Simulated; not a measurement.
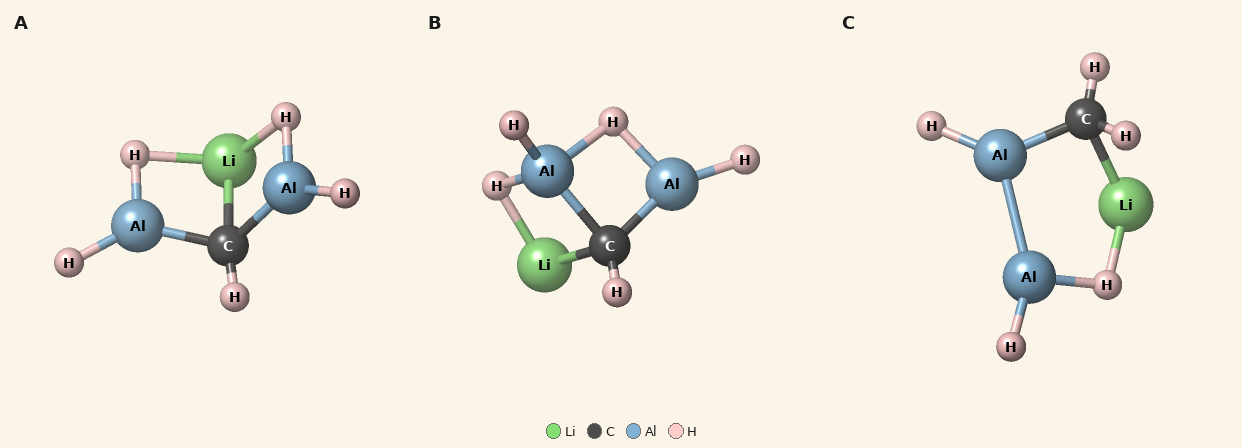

3 stationary structures of one formula. Geometries: PBE0-D4/def2-TZVP. Electronic energies: RHF-CCSD(T) (frozen core)/def2-TZVPP, without zero-point energy. No frequency run is at hand to confirm each as a minimum. Each is one conformer, not always the lowest.

Rank them by energy, lowest first.

Answer. A is lowest; B lies 14.8 kJ/mol above it, C lies 75.9 kJ/mol above it.

Timing: 3 timed runs behind this (CCSD(T)/def2-TZVPP; inputs of 9 atoms) needed 40 to 48 s of wall time each, on 2 threads of Arm Neoverse V2. The hosts were shared, so the times are rough. The program was a development build.
